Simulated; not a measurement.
## Geometry relaxation, with input and output: Al4CoNi3 (part 1 of 2)

- system: Al4CoNi3 (Im-3m, 8 atoms in the cell)
- method: DFT PBE, scalar-relativistic, plane waves, PAW, spin-polarised

The structure was made by a generator, so it may or may not be a known phase. Figures and captions count atoms from 1; the log counts them from 0 in places.

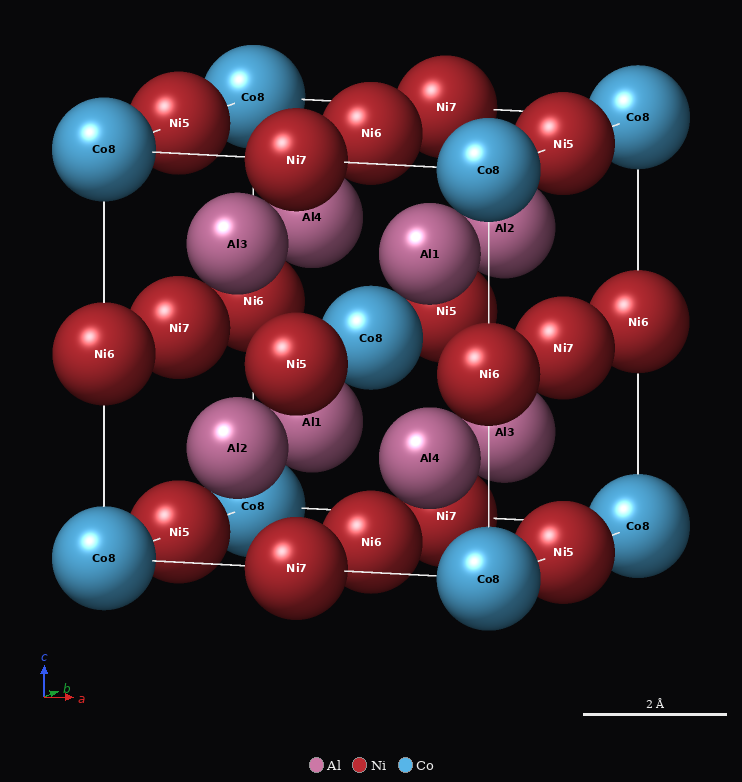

**Figure 1.** The structure as given in the input (spheres-only view of the cell 2 times as large as that of the calculation, set on its symmetry axes, seen slightly off an axis; atoms are numbered from 1 in the order of the input). An atom can appear more than once, as a periodic image.

The input:
```yaml
crystal:
  lattice:
    - [-2.8867732, 2.8867732, 2.8867732]
    - [2.8867732, -2.8867732, 2.8867732]
    - [2.8867732, 2.8867732, -2.8867732]
  atoms:
    - { symbol: Al, position: [0.0, 0.5, 0.0] }
    - { symbol: Al, position: [0.5, 0.5, 0.5] }
    - { symbol: Al, position: [0.0, 0.0, 0.5] }
    - { symbol: Al, position: [0.5, 0.0, 0.0] }
    - { symbol: Ni, position: [0.5, 0.0, 0.5] }
    - { symbol: Ni, position: [0.5, 0.5, 0.0] }
    - { symbol: Ni, position: [0.0, 0.5, 0.5] }
    - { symbol: Co, position: [0.0, 0.0, 0.0], spin: 0.82 }
basis:
  ecutwfc: 420
kpoints:
  mp_grid: { grid: [10, 10, 10] }
hamiltonian:
  xc: pbe
scf:
  occupations: { method: gaussian, width: 0.2 }
output:
  forces: true
  stress: true
  eigenvalues: true
  populations: true
magnetization:
  spin_polarized: true
relax:
  adjacent_minimum: "off"
  f_tol: 0.001
  max_steps: 60
  cell: { stress_tol: 0.01 }
```

Command:
```bash
dft run input.yaml --threads 4 --pin off --max-ram 8192MiB --backend cpu --events-out ev --progress --plain --runs-dir out
```

Output:
```
Engine: dft, x86_64-unknown-linux-gnu
Pseudopotentials: kind: paw
Pseudopotential: Al, paw, valence charge 3, recommended cutoff 420 eV (normal), Al.paw
Pseudopotential: Ni, paw, valence charge 18, recommended cutoff 420 eV (normal), Ni.paw
Pseudopotential: Co, paw, valence charge 17, recommended cutoff 420 eV (normal), Co.paw
Functional definition: PBE
  parameter kappa = 0.804
  parameter beta = 0.06672455060314922
  exchange = pbe_x(kappa = kappa, mu = beta*pi^2/3)
  correlation = pbe_c(beta = beta)
Crystal: 8 atoms, lattice volume = 96.227 Å³
Basis set: ecut = 420 eV, 1865 PW (Γ), exchange–correlation on 72×72×72 points (8 copies of the dense FFT grid, shifted against one another)
Bands: 51, of which v1, the nominal top of the filled ones, is band 42 counted from 1 (41 counted from 0)
Symmetry: 48 space group operations
Space group: Im-3m (ITA 229), of the structure as read, at distance tolerance 4.6e-5 Å
Magnetic group: BNS 229.140 (UNI 1642), of the structure as read, at distance tolerance 4.6e-5 Å
k-points: 47 of 1000
Non-local potential: Al, projectors of the file, l = 0: 2, l = 1: 2, l = 2: 1
Non-local potential: Ni, projectors of the file, l = 0: 3, l = 1: 2, l = 2: 3, l = 3: 1
Non-local potential: Co, projectors of the file, l = 0: 3, l = 1: 2, l = 2: 3, l = 3: 1
PAW form: soft (Blöchl's): semilocal exchange-correlation on the pseudo side does not see the compensation charge
PAW one-centre angular grid: Al, 110 points (default); XC on 64 Gauss nodes
PAW one-centre angular grid: Ni, 590 points (default); XC on 64 Gauss nodes
PAW one-centre angular grid: Co, 590 points (default); XC on 64 Gauss nodes
Initial density: superposition of atomic densities (chi_scale 0.1, normalization cell)
Starting moments: Σ|m| = 0.82 μB on 1 of 8 sites
Initial wavefunctions: pseudopotential atomic-orbital guess
Functional: x = pbe(κ = 0.804, μ = 0.2195149727645171), c = pbe(β = 0.06672455060314922)
iter 1 solved again at ethr=1.85e-3 eV; its pass at ethr=3.10e-3 eV (dr2=1.53e0 eV) is discarded
SCF iter   1: F=—  HF=-24794.255421 eV  |F-HF|=—  |Δ(HF+E_count)|=         —  Δρ=3.24e-2 (↑2.00e-2 ↓3.24e-2)  dr2=1.56e0  dr2_m=5.84e-2  M=0.914 μB ∫|m|=1.037 μB  β_m=0.30  ethr=1.85e-3  ⟨swp⟩=1.0  Hψ=24310  notcnv=0
Mixer restart at iter 1: flushing history
preconditioner: auto → Kerker (q_TF=auto, 2.662 Å⁻¹)  [metal: Δε(μ)=0.005 eV  Ē_g=6.181 eV  σ=0.200 eV  W_gap=0.01  n_scr=18 (ndim 8)  ℏωp=27.0 eV  f_vac=0.000  D(μ)=5.66/eV (n_scr^D=54)]
spin=Collinear: Kerker preconditioning applied to the charge; magnetization (m = ρ↑ − ρ↓) channel mixes plain (no charge-response kernel on spin).
SCF iter   2: F=—  HF=-24794.898883 eV  |F-HF|=—  |Δ(HF+E_count)|=   6.43e-1  Δρ=2.23e-2 (↑2.23e-2 ↓1.87e-2)  dr2=1.38e0  dr2_m=3.77e-2  M=0.939 μB ∫|m|=1.067 μB  β_m=0.32  ethr=1.85e-3  ⟨swp⟩=2.1  Hψ=7194  notcnv=0
SCF iter   3: F=—  HF=-24797.005368 eV  |F-HF|=—  |Δ(HF+E_count)|=    2.11e0  Δρ=1.83e-2 (↑1.83e-2 ↓1.46e-2)  dr2=1.13e0  dr2_m=2.31e-2  M=0.945 μB ∫|m|=1.080 μB  β_m=0.19  ethr=1.67e-3  ⟨swp⟩=2.0  Hψ=6120  notcnv=0  defer=186
SCF iter   4: F=—  HF=-24798.203453 eV  |F-HF|=—  |Δ(HF+E_count)|=    1.20e0  Δρ=1.44e-2 (↑1.44e-2 ↓1.24e-2)  dr2=7.62e-1  dr2_m=1.57e-2  M=0.945 μB ∫|m|=1.087 μB  β_m=0.23  ethr=1.36e-3  ⟨swp⟩=2.0  Hψ=5482  notcnv=0  defer=194
SCF iter   5: F=—  HF=-24799.917508 eV  |F-HF|=—  |Δ(HF+E_count)|=    1.71e0  Δρ=7.47e-3 (↑6.61e-3 ↓7.47e-3)  dr2=2.47e-1  dr2_m=4.72e-3  M=0.944 μB ∫|m|=1.096 μB  β_m=0.42  ethr=9.18e-4  ⟨swp⟩=2.0  Hψ=8006  notcnv=0  defer=202
SCF iter   6: F=—  HF=-24800.294812 eV  |F-HF|=—  |Δ(HF+E_count)|=         —  Δρ=9.66e-3 (↑9.66e-3 ↓4.86e-3)  dr2=6.61e-2  dr2_m=1.72e-2  M=0.854 μB ∫|m|=1.013 μB  β_m=0.42  ethr=2.97e-4  ⟨swp⟩=2.0  Hψ=7908  notcnv=0  defer=204
Mixer restart at iter 6: flushing history
SCF iter   7: F=—  HF=-24800.344892 eV  |F-HF|=—  |Δ(HF+E_count)|=   5.01e-2  Δρ=4.40e-3 (↑4.40e-3 ↓1.81e-3)  dr2=8.88e-3  dr2_m=6.30e-3  M=0.853 μB ∫|m|=1.007 μB  β_m=0.59  ethr=7.97e-5  ⟨swp⟩=2.0  Hψ=7660  notcnv=0  defer=204
SCF iter   8: F=—  HF=-24800.372876 eV  |F-HF|=—  |Δ(HF+E_count)|=   2.80e-2  Δρ=5.36e-3 (↑5.36e-3 ↓5.05e-3)  dr2=6.25e-2  dr2_m=5.09e-4  M=0.861 μB ∫|m|=1.008 μB  β_m=0.38  ethr=1.07e-5  ⟨swp⟩=2.0  Hψ=8630  notcnv=0  defer=202  recentre
SCF iter   9: F=—  HF=-24800.371830 eV  |F-HF|=—  |Δ(HF+E_count)|=   1.05e-3  Δρ=1.18e-3 (↑1.18e-3 ↓6.54e-4)  dr2=2.71e-3  dr2_m=9.45e-5  M=0.859 μB ∫|m|=1.005 μB  β_m=0.58  ethr=1.07e-5  ⟨swp⟩=2.0  Hψ=8951  notcnv=0  defer=216
SCF iter  10: F=—  HF=-24800.372418 eV  |F-HF|=—  |Δ(HF+E_count)|=   5.88e-4  Δρ=1.04e-3 (↑1.04e-3 ↓9.55e-4)  dr2=1.81e-3  dr2_m=6.66e-6  M=0.860 μB ∫|m|=1.003 μB  β_m=0.48  ethr=3.27e-6  ⟨swp⟩=2.0  Hψ=8474  notcnv=0  defer=217
SCF iter  11: F=—  HF=-24800.372419 eV  |F-HF|=—  |Δ(HF+E_count)|=   8.93e-7  Δρ=3.00e-4 (↑1.32e-4 ↓3.00e-4)  dr2=7.08e-5  dr2_m=1.34e-5  M=0.861 μB ∫|m|=1.004 μB  β_m=0.74  ethr=2.18e-6  ⟨swp⟩=2.0  Hψ=8461  notcnv=0  defer=216
SCF iter  12: F=—  HF=-24800.372431 eV  |F-HF|=—  |Δ(HF+E_count)|=   1.18e-5  Δρ=2.21e-4 (↑5.99e-5 ↓2.21e-4)  dr2=4.29e-5  dr2_m=7.39e-6  M=0.859 μB ∫|m|=1.001 μB  β_m=0.87  ethr=8.53e-8  ⟨swp⟩=2.0  Hψ=8426  notcnv=0  defer=216
SCF iter  13: F=—  HF=-24800.372424 eV  |F-HF|=—  |Δ(HF+E_count)|=   7.21e-6  Δρ=4.34e-5 (↑4.34e-5 ↓4.17e-5)  dr2=3.95e-6  dr2_m=1.95e-8  M=0.858 μB ∫|m|=0.999 μB  β_m=0.94  ethr=5.17e-8  ⟨swp⟩=2.0  Hψ=7480  notcnv=0  defer=216
SCF iter  14: F=—  HF=-24800.372426 eV  |F-HF|=—  |Δ(HF+E_count)|=   2.69e-6  Δρ=5.31e-5 (↑4.44e-5 ↓5.31e-5)  dr2=6.82e-6  dr2_m=1.86e-8  M=0.858 μB ∫|m|=0.999 μB  β_m=0.94  ethr=4.76e-9  ⟨swp⟩=1.0  Hψ=4794  notcnv=0  defer=216
SCF iter  15: F=—  HF=-24800.372426 eV  |F-HF|=—  |Δ(HF+E_count)|=   3.77e-7  Δρ=5.40e-6 (↑4.57e-6 ↓5.40e-6)  dr2=7.66e-8  dr2_m=8.78e-10  M=0.858 μB ∫|m|=0.999 μB  β_m=0.93  ethr=4.76e-9  ⟨swp⟩=2.0  Hψ=6417  notcnv=0  defer=216
SCF iter  16: F=—  HF=-24800.372426 eV  |F-HF|=—  |Δ(HF+E_count)|=   1.29e-8  Δρ=8.25e-6 (↑2.99e-6 ↓8.25e-6)  dr2=1.01e-7  dr2_m=6.29e-9  M=0.858 μB ∫|m|=0.999 μB  β_m=0.97  ethr=9.23e-11  ⟨swp⟩=2.1  Hψ=6551  notcnv=0  defer=216
SCF iter  17: F=-24800.372426 eV  HF=-24800.372426 eV  |F-HF|=2.01e-9  |Δ(HF+E_count)|=   5.44e-9  Δρ=9.81e-7 (↑7.55e-7 ↓9.81e-7)  dr2=2.41e-9  dr2_m=2.14e-11  M=0.858 μB ∫|m|=0.999 μB  ethr=9.23e-11  ⟨swp⟩=8.7  Hψ=17944  notcnv=0
SCF 1 converged in 17 iterations: F = -24800.372426 eV  dr2 = 2.41e-9
  greatest PAW one-centre occupation: 1.001 electrons in one spin orbital (limit 2), on the Co atom at site 7 (counted from 0), in its partial waves of l = 1
relax step   1: F+E_penalty+E_count = -24800.37242607 eV  Δ(F+E_penalty+E_count) = +0.000e0 eV  max|allowed force component| = 3.984e-29 eV/Å  Δτ_max = 0.0000 Å  P = -0.062 GPa  Ω = 96.227 Å³  (17 SCF iters, dr2 threshold 1.00e-7 eV, accepted)
Crystal: 8 atoms, lattice volume = 96.204 Å³
Initial density: handed on by an earlier stage of this run
Starting moments: Σ|m| = 0.82 μB on 1 of 8 sites; this step starts from the density that it was given
Initial wavefunctions: those handed on with the density
iter 1 solved again at ethr=2.12e-9 eV; its pass at ethr=3.10e-3 eV (dr2=1.76e-6 eV) is discarded
SCF iter   1: F=—  HF=-24800.372443 eV  |F-HF|=—  |Δ(HF+E_count)|=         —  Δρ=3.15e-5 (↑3.15e-5 ↓2.41e-5)  dr2=1.71e-6  dr2_m=9.41e-8  M=0.857 μB ∫|m|=0.999 μB  β_m=0.65  ethr=2.12e-9  ⟨swp⟩=2.0  Hψ=20540  notcnv=0
preconditioner: auto → Kerker (q_TF=auto, 2.041 Å⁻¹)  [metal: Δε(μ)=0.015 eV  Ē_g=6.566 eV  σ=0.200 eV  W_gap=0.04  n_scr=12 (ndim 8)  ℏωp=27.0 eV  f_vac=0.000  D(μ)=4.28/eV (n_scr^D=42)]
spin=Collinear: Kerker preconditioning applied to the charge; magnetization (m = ρ↑ − ρ↓) channel mixes plain (no charge-response kernel on spin).
SCF iter   2: F=—  HF=-24800.372443 eV  |F-HF|=—  |Δ(HF+E_count)|=   4.52e-7  Δρ=3.03e-5 (↑2.99e-5 ↓3.03e-5)  dr2=1.80e-6  dr2_m=7.68e-10  M=0.857 μB ∫|m|=0.999 μB  β_m=0.32  ethr=2.06e-9  ⟨swp⟩=2.0  Hψ=8463  notcnv=0
SCF iter   3: F=—  HF=-24800.372443 eV  |F-HF|=—  |Δ(HF+E_count)|=   2.19e-7  Δρ=7.18e-6 (↑4.87e-6 ↓7.18e-6)  dr2=2.36e-8  dr2_m=2.28e-8  M=0.857 μB ∫|m|=0.999 μB  β_m=0.55  ethr=2.06e-9  ⟨swp⟩=2.1  Hψ=6926  notcnv=0
SCF iter   4: F=—  HF=-24800.372443 eV  |F-HF|=—  |Δ(HF+E_count)|=   1.77e-7  Δρ=7.86e-6 (↑6.39e-6 ↓7.86e-6)  dr2=4.12e-8  dr2_m=3.33e-8  M=0.857 μB ∫|m|=0.999 μB  β_m=0.55  ethr=2.85e-11  ⟨swp⟩=2.0  Hψ=8491  notcnv=0
SCF iter   5: F=—  HF=-24800.372443 eV  |F-HF|=—  |Δ(HF+E_count)|=   8.30e-8  Δρ=8.11e-6 (↑3.53e-6 ↓8.11e-6)  dr2=3.85e-8  dr2_m=2.58e-8  M=0.857 μB ∫|m|=0.999 μB  β_m=0.77  ethr=2.85e-11  ⟨swp⟩=2.0  Hψ=7041  notcnv=0
SCF iter   6: F=—  HF=-24800.372443 eV  |F-HF|=—  |Δ(HF+E_count)|=   8.97e-8  Δρ=7.99e-6 (↑7.99e-6 ↓1.72e-6)  dr2=3.02e-8  dr2_m=1.53e-8  M=0.857 μB ∫|m|=0.998 μB  β_m=0.89  ethr=2.85e-11  ⟨swp⟩=2.9  Hψ=9438  notcnv=0
SCF iter   7: F=—  HF=-24800.372443 eV  |F-HF|=—  |Δ(HF+E_count)|=   2.99e-9  Δρ=3.85e-6 (↑3.85e-6 ↓1.79e-6)  dr2=1.64e-8  dr2_m=1.62e-9  M=0.857 μB ∫|m|=0.998 μB  β_m=0.94  ethr=2.85e-11  ⟨swp⟩=1.9  Hψ=6178  notcnv=0
SCF iter   8: F=—  HF=-24800.372443 eV  |F-HF|=—  |Δ(HF+E_count)|=   3.37e-9  Δρ=8.89e-7 (↑8.89e-7 ↓6.40e-7)  dr2=1.59e-9  dr2_m=1.86e-11  M=0.857 μB ∫|m|=0.998 μB  β_m=0.97  ethr=1.98e-11  ⟨swp⟩=2.0  Hψ=6670  notcnv=0
SCF iter   9: F=-24800.372443 eV  HF=-24800.372443 eV  |F-HF|=3.10e-9  |Δ(HF+E_count)|=   1.23e-9  Δρ=1.36e-6 (↑5.71e-7 ↓1.36e-6)  dr2=3.40e-9  dr2_m=1.44e-10  M=0.857 μB ∫|m|=0.998 μB  ethr=1.92e-12  ⟨swp⟩=2.0  Hψ=14380  notcnv=0
SCF 2 converged in 9 iterations: F = -24800.372443 eV  dr2 = 3.40e-9
relax step   2: F+E_penalty+E_count = -24800.37244286 eV  Δ(F+E_penalty+E_count) = -1.679e-5 eV  max|allowed force component| = 3.899e-29 eV/Å  Δτ_max = 0.0000 Å  P = -0.023 GPa  Ω = 96.204 Å³  energy of the carried Pulay correction = +1.071e-5 eV  (9 SCF iters, dr2 threshold 9.50e-9 eV, accepted)
Crystal: 8 atoms, lattice volume = 96.190 Å³
iter 1 solved again at ethr=8.08e-10 eV; its pass at ethr=3.10e-3 eV (dr2=6.70e-7 eV) is discarded
SCF iter   1: F=—  HF=-24800.372451 eV  |F-HF|=—  |Δ(HF+E_count)|=         —  Δρ=1.93e-5 (↑1.93e-5 ↓1.49e-5)  dr2=6.53e-7  dr2_m=3.39e-8  M=0.857 μB ∫|m|=0.998 μB  β_m=0.65  ethr=8.08e-10  ⟨swp⟩=2.0  Hψ=20559  notcnv=0
preconditioner: auto → Kerker (q_TF=auto, 2.041 Å⁻¹)  [metal: Δε(μ)=0.003 eV  Ē_g=6.564 eV  σ=0.200 eV  W_gap=0.01  n_scr=12 (ndim 8)  ℏωp=27.0 eV  f_vac=0.000  D(μ)=4.28/eV (n_scr^D=42)]
spin=Collinear: Kerker preconditioning applied to the charge; magnetization (m = ρ↑ − ρ↓) channel mixes plain (no charge-response kernel on spin).
SCF iter   2: F=—  HF=-24800.372450 eV  |F-HF|=—  |Δ(HF+E_count)|=   1.74e-7  Δρ=1.84e-5 (↑1.84e-5 ↓1.84e-5)  dr2=6.69e-7  dr2_m=1.71e-10  M=0.857 μB ∫|m|=0.998 μB  β_m=0.32  ethr=7.87e-10  ⟨swp⟩=2.0  Hψ=8463  notcnv=0
SCF iter   3: F=—  HF=-24800.372450 eV  |F-HF|=—  |Δ(HF+E_count)|=   8.07e-8  Δρ=4.14e-6 (↑2.92e-6 ↓4.14e-6)  dr2=8.67e-9  dr2_m=7.49e-9  M=0.857 μB ∫|m|=0.998 μB  β_m=0.53  ethr=7.87e-10  ⟨swp⟩=2.1  Hψ=6917  notcnv=0
SCF iter   4: F=—  HF=-24800.372450 eV  |F-HF|=—  |Δ(HF+E_count)|=   6.82e-8  Δρ=4.82e-6 (↑3.82e-6 ↓4.82e-6)  dr2=1.72e-8  dr2_m=1.16e-8  M=0.857 μB ∫|m|=0.998 μB  β_m=0.53  ethr=1.05e-11  ⟨swp⟩=2.0  Hψ=8491  notcnv=0
SCF iter   5: F=—  HF=-24800.372450 eV  |F-HF|=—  |Δ(HF+E_count)|=   3.65e-8  Δρ=4.96e-6 (↑1.80e-6 ↓4.96e-6)  dr2=1.52e-8  dr2_m=8.90e-9  M=0.857 μB ∫|m|=0.998 μB  β_m=0.77  ethr=1.05e-11  ⟨swp⟩=2.1  Hψ=7624  notcnv=0
SCF iter   6: F=—  HF=-24800.372450 eV  |F-HF|=—  |Δ(HF+E_count)|=   2.83e-8  Δρ=4.69e-6 (↑4.69e-6 ↓1.25e-6)  dr2=7.01e-9  dr2_m=6.78e-9  M=0.856 μB ∫|m|=0.998 μB  β_m=0.88  ethr=1.05e-11  ⟨swp⟩=2.6  Hψ=8847  notcnv=0
SCF iter   7: F=—  HF=-24800.372450 eV  |F-HF|=—  |Δ(HF+E_count)|=   2.22e-9  Δρ=2.14e-6 (↑2.14e-6 ↓6.96e-7)  dr2=3.69e-9  dr2_m=7.16e-10  M=0.856 μB ∫|m|=0.998 μB  β_m=0.91  ethr=8.44e-12  ⟨swp⟩=2.0  Hψ=6884  notcnv=0
SCF iter   8: F=—  HF=-24800.372450 eV  |F-HF|=—  |Δ(HF+E_count)|=  4.04e-10  Δρ=4.60e-7 (↑4.60e-7 ↓2.75e-7)  dr2=3.71e-10  dr2_m=8.31e-12  M=0.856 μB ∫|m|=0.998 μB  β_m=0.95  ethr=4.44e-12  ⟨swp⟩=2.0  Hψ=8082  notcnv=0
SCF iter   9: F=-24800.372450 eV  HF=-24800.372450 eV  |F-HF|=7.64e-11  |Δ(HF+E_count)|=  1.96e-10  Δρ=1.80e-7 (↑1.43e-7 ↓1.80e-7)  dr2=8.02e-11  dr2_m=8.07e-13  M=0.856 μB ∫|m|=0.998 μB  ethr=1.00e-12  ⟨swp⟩=2.6  Hψ=15039  notcnv=0
SCF 3 converged in 9 iterations: F = -24800.372450 eV  dr2 = 8.02e-11
relax step   3: F+E_penalty+E_count = -24800.37245042 eV  Δ(F+E_penalty+E_count) = -7.558e-6 eV  max|allowed force component| = 4.176e-29 eV/Å  Δτ_max = 0.0000 Å  P = +0.000 GPa  Ω = 96.190 Å³  energy of the carried Pulay correction = +1.725e-5 eV  (9 SCF iters, dr2 threshold 1.37e-9 eV, accepted)
Initial wavefunctions: pseudopotential atomic-orbital guess (no wavefunctions were taken with the density)
iter 1 solved again at ethr=1.17e-7 eV; its pass at ethr=3.10e-3 eV (dr2=9.75e-5 eV) is discarded
```

Cost: the PBE cell relaxation behind this (8 atoms in its input) took 17 s of wall time on 4 threads of AMD EPYC 9R45 (Zen 5), with a peak memory of 0.79 GiB. The host was shared with other jobs. The program was a development build.
